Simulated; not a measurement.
SnH5Br: several calculations on one system

## 1. Relaxation

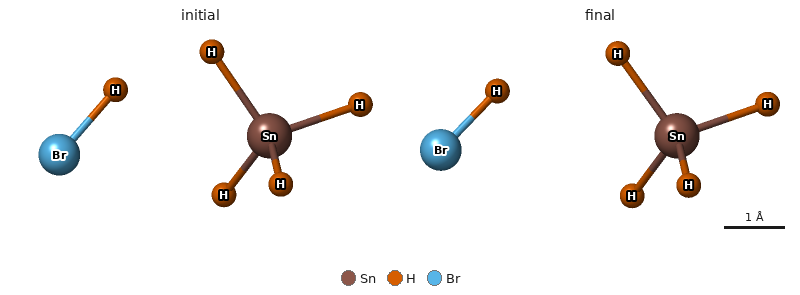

The structure of SnH5Br before (left) and after (right) a relaxation, at one scale.

A ball-and-stick model, seen at a tilt.

The run was meant to prepare an end point of a later path (reaction) calculation, from a guessed geometry; whether the relaxed structure still is that end point isn't judged here.

All numbers below come from RKS PBE/def2-SVP. Settings: no spin polarisation; force threshold 0.03 eV/Å; at most 50 steps.

Describe what moved and what it gained.

Over 3 geometry steps the energy falls by 6.92 kJ/mol. The largest force component goes from 1.2 to 0.026 eV/Å. The largest move after the best rigid fit is that of the Br atom, 0.34 Å. By element the largest moves are Br 0.34 Å, H 0.33 Å, Sn 0.13 Å. Among the contacts that change: Br–H 1.510 → 1.440 Å, H–Sn 1.740 → 1.733 Å. Cost: 11 s on 1 thread of Arm Neoverse V2 (shared host), peak memory 0.12 GiB.

## 2. Relaxation

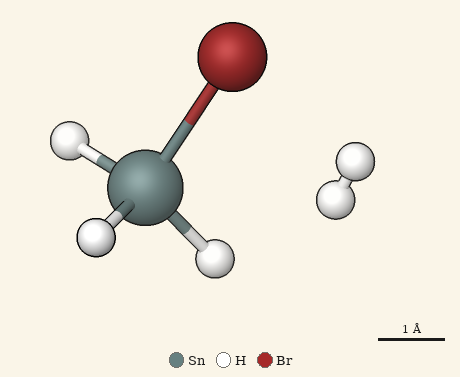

Starting structure of SnH5Br. The picture is a ball-and-stick view, seen at a tilt.

The run was meant to prepare an end point of a later path (reaction) calculation, from a guessed geometry; whether the relaxed structure still is that end point isn't judged here.

All numbers below come from RKS PBE/def2-SVP.

The input:
```yaml
crystal:
  periodic: [false, false, false]
  atoms:
    - { symbol: Sn, position_ang: [-0.520621, -8.9e-05, -0.463087] }
    - { symbol: H, position_ang: [0.198692, 0.002506, 2.399169] }
    - { symbol: H, position_ang: [0.917533, -0.000283, 0.479614] }
    - { symbol: H, position_ang: [-0.661038, 1.433148, -1.411827] }
    - { symbol: H, position_ang: [-0.66124, -1.433306, -1.411821] }
    - { symbol: Br, position_ang: [-2.596946, 0.000415, 1.05826] }
    - { symbol: H, position_ang: [-0.42808, -0.002391, 2.757793] }
basis:
  gaussian: { orbitals: def2-SVP }
hamiltonian:
  xc: pbe
relax:
  f_tol: 0.03
  max_steps: 50
```

Command:
```bash
dft run input.yaml --threads 1 --pin off --max-ram 2048MiB --backend cpu --events-out ev --progress --plain --runs-dir out
```

Where does the relaxation end?

Answer. After 11 accepted moves (13 points after the start) the energy has fallen by 22.2 kJ/mol. The largest force component goes from 1.7 to 0.0014 eV/Å. The line search rejected the trial steps at points 6, 8 of the run, counted from 0. The forces were under the threshold at step 7 (counted from 0), but the run went on from there. H2 moves most after the best rigid fit: 1.18 Å. By element the largest moves are H 1.18 Å, Sn 0.34 Å, Br 0.24 Å. Some distances before and after: H2–H7 0.722 → 0.770 Å, Sn1–Br6 2.574 → 2.527 Å. Among the angles between lasting bonds that change: H3–Sn1–Br6 110.5° → 106.3°.

Final geometry:

```xyz
7

Sn   -0.5894   -0.0002   -0.7987
H     0.3255    0.0005    3.5699
H     0.8494   -0.0003    0.1494
H    -0.7526    1.4308   -1.7455
H    -0.7527   -1.4310   -1.7457
Br   -2.5169   -0.0002    0.8358
H    -0.3149    0.0004    3.1429
```

The end point in the same view:

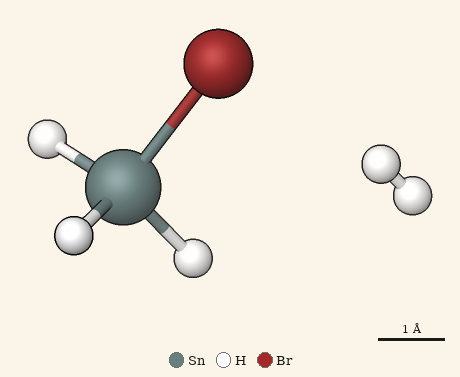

## 3. Path

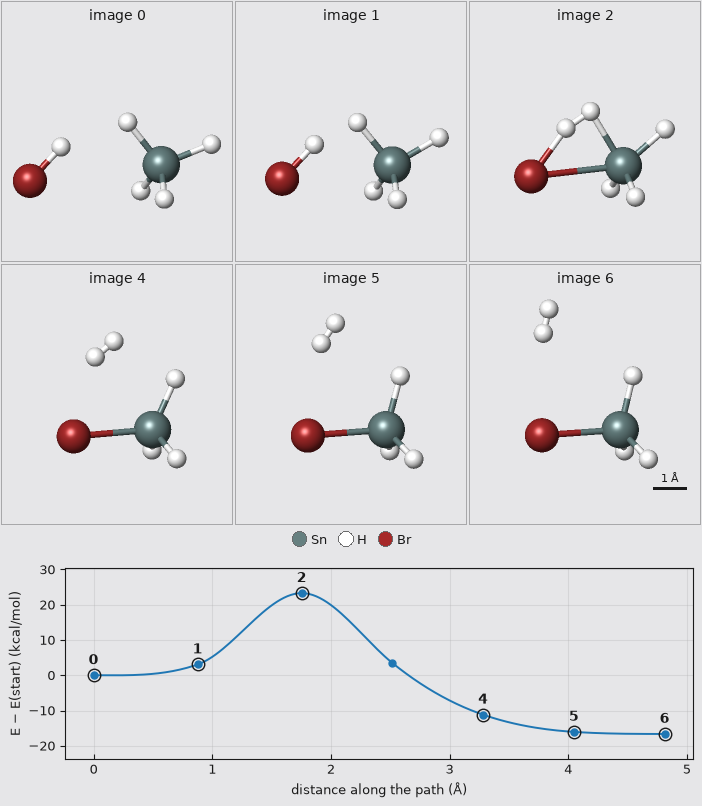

A search for the minimum-energy path of SnH5Br, made up at the start of SnH4 and HBr by the nudged elastic band. Images are numbered from 0 (start) to 6 (end). Style: ball-and-stick. Shown at a tilt.

Method: RKS PBE/def2-SVP.

The input:
```yaml
crystal:
  periodic: [false, false, false]
  atoms:
    - { symbol: Sn, position_ang: [0.320234, 0.0, -0.158057] }
    - { symbol: H, position_ang: [0.198637, 0.0, 1.571126] }
    - { symbol: H, position_ang: [1.99036, 0.0, -0.587335] }
    - { symbol: H, position_ang: [-0.445957, 1.4155, -0.77064] }
    - { symbol: H, position_ang: [-0.445957, -1.4155, -0.77064] }
    - { symbol: Br, position_ang: [-3.390463, 0.0, 1.920092] }
    - { symbol: H, position_ang: [-1.978554, 0.0, 2.203552] }
basis:
  gaussian: { orbitals: def2-SVP }
hamiltonian:
  xc: pbe
neb:
  order_check: false
  images: 5
  f_tol: 0.05
  max_iterations: 60
  final_atoms:
    - { symbol: Sn, position_ang: [-0.45997718, -7.99e-05, -0.79759052] }
    - { symbol: H, position_ang: [0.01132017, 0.00030912, 3.64089844] }
    - { symbol: H, position_ang: [0.87626364, -0.00023014, 0.29028495] }
    - { symbol: H, position_ang: [-0.52721899, 1.43095745, -1.75589014] }
    - { symbol: H, position_ang: [-0.52725799, -1.43088354, -1.75623572] }
    - { symbol: Br, position_ang: [-2.54189543, -0.00025923, 0.63497393] }
    - { symbol: H, position_ang: [-0.58293421, 0.00018624, 3.15165705] }
  initial_path:
    images:
      - { positions_ang: [[0.320234, 0.0, -0.158057], [0.198637, 0.0, 1.571126], [1.99036, 0.0, -0.587335], [-0.445957, 1.4155, -0.77064], [-0.445957, -1.4155, -0.77064], [-3.390463, 0.0, 1.920092], [-1.978554, 0.0, 2.203552]] }
      - { positions_ang: [[0.21605488, 0.0, -0.10250157], [0.12387952, 0.0, 1.74686515], [1.87941615, 0.0, -0.57307299], [-0.56479088, 1.41693333, -0.70835557], [-0.56479088, -1.41693333, -0.70835557], [-3.17667143, 0.0, 1.57207913], [-1.66479734, 0.0, 2.18143942]] }
      - { positions_ang: [[0.11187576, 0.0, -0.04694615], [0.04912204, 0.0, 1.92260431], [1.76847229, 0.0, -0.55881097], [-0.68362477, 1.41836667, -0.64607115], [-0.68362477, -1.41836667, -0.64607115], [-2.96287986, 0.0, 1.22406626], [-1.35104069, 0.0, 2.15932684]] }
      - { positions_ang: [[0.00769664, 0.0, 0.00860928], [-0.02563544, 0.0, 2.09834346], [1.65752844, 0.0, -0.54454896], [-0.80245865, 1.4198, -0.58378672], [-0.80245865, -1.4198, -0.58378672], [-2.74908829, 0.0, 0.87605339], [-1.03728403, 0.0, 2.13721427]] }
      - { positions_ang: [[-0.14819464, -2.663e-05, -0.26012399], [-0.0133169, 0.00010304, 2.61252845], [1.39710684, -7.671e-05, -0.26627099], [-0.7107121, 1.42351915, -0.97448786], [-0.7107251, -1.42349451, -0.97460305], [-2.68002401, -8.641e-05, 0.79569357], [-0.88583409, 6.208e-05, 2.47536186]] }
      - { positions_ang: [[-0.30408591, -5.327e-05, -0.52885725], [-0.00099837, 0.00020608, 3.12671345], [1.13668524, -0.00015343, 0.01200698], [-0.61896555, 1.4272383, -1.365189], [-0.61899154, -1.42718903, -1.36541939], [-2.61095972, -0.00017282, 0.71533375], [-0.73438415, 0.00012416, 2.81350945]] }
      - { positions_ang: [[-0.45997718, -7.99e-05, -0.79759052], [0.01132017, 0.00030912, 3.64089844], [0.87626364, -0.00023014, 0.29028495], [-0.52721899, 1.43095745, -1.75589014], [-0.52725799, -1.43088354, -1.75623572], [-2.54189543, -0.00025923, 0.63497393], [-0.58293421, 0.00018624, 3.15165705]] }
```

Command:
```bash
dft run input.yaml --threads 1 --pin off --max-ram 2048MiB --backend cpu --events-out ev --progress --plain --runs-dir out
```

> What happens along the path, and what is the barrier?

Breaking: Br–H (1.44 → 3.19 Å), H–Sn (1.73 → 4.46 Å). Forming: H–H (2.27 → 0.77 Å), Br–Sn (4.25 → 2.53 Å). Forward barrier 23.3 kcal/mol, backward barrier 40.0 kcal/mol, with image 2 at the top; the reaction energy is −16.7 kcal/mol. The band converged in 11 iterations. The largest component of the band force went from 4.5 to 0.022 eV/Å. The climbing image converged on the top of the path. Its vibrational analysis gives 2 imaginary modes over 30i cm⁻¹, so it isn't confirmed as a transition state.

Limits of the set-up: the start holds two separate molecules, 2.3 Å apart at their closest, whose relative position is a soft coordinate and is computed without a dispersion correction.
